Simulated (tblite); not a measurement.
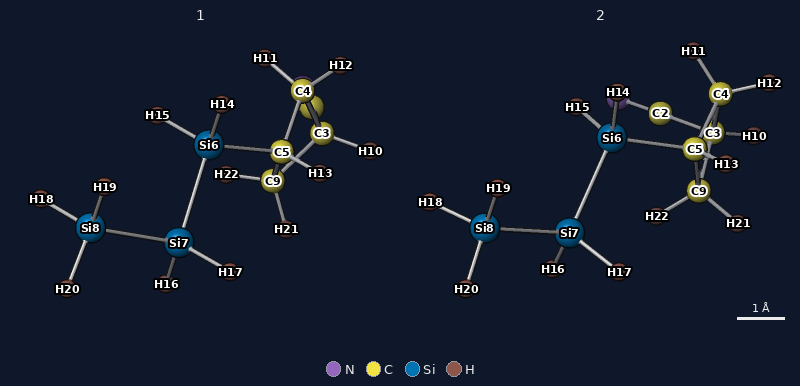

Two geometries of C5H13NSi3, drawn at one scale. One is the start of a relaxation, the other its converged end. A ball-and-stick model, seen from a free direction.

Level of theory: GFN2-xTB geometry optimisation, gas phase in tblite 0.8.0. 

Question: Which one is relaxed?

Answer: Structure 2 is the relaxed one. After 168 geometry steps the energy has fallen by 27.3 kJ/mol. The largest move after the best rigid fit is that of the N atom, 2.05 Å. Largest moves by element: N 2.05 Å, C 1.22 Å, H 1.21 Å, Si 0.43 Å. Some distances before and after: H–Si 1.506 → 1.474 Å, H–Si 1.489 → 1.464 Å, Si–Si 2.301 → 2.321 Å, C–C 1.561 → 1.543 Å. Among the angles between lasting bonds that change: Si–Si–Si 106.0° → 115.9°, H–Si–H 108.1° → 102.4°, Si–Si–H 109.6° → 114.3°. Among other motions, torsion angles change about C–C by about 40°, C–C by about 40°, C–C by about 40°.

Cost: the GFN2-xTB geometry optimisation behind this (22 atoms in its input) took 7.2 s of wall time on one thread of Intel Xeon at 2.5 GHz, with a peak memory of 0.18 GiB. The host was shared with other jobs, which can slow a run.
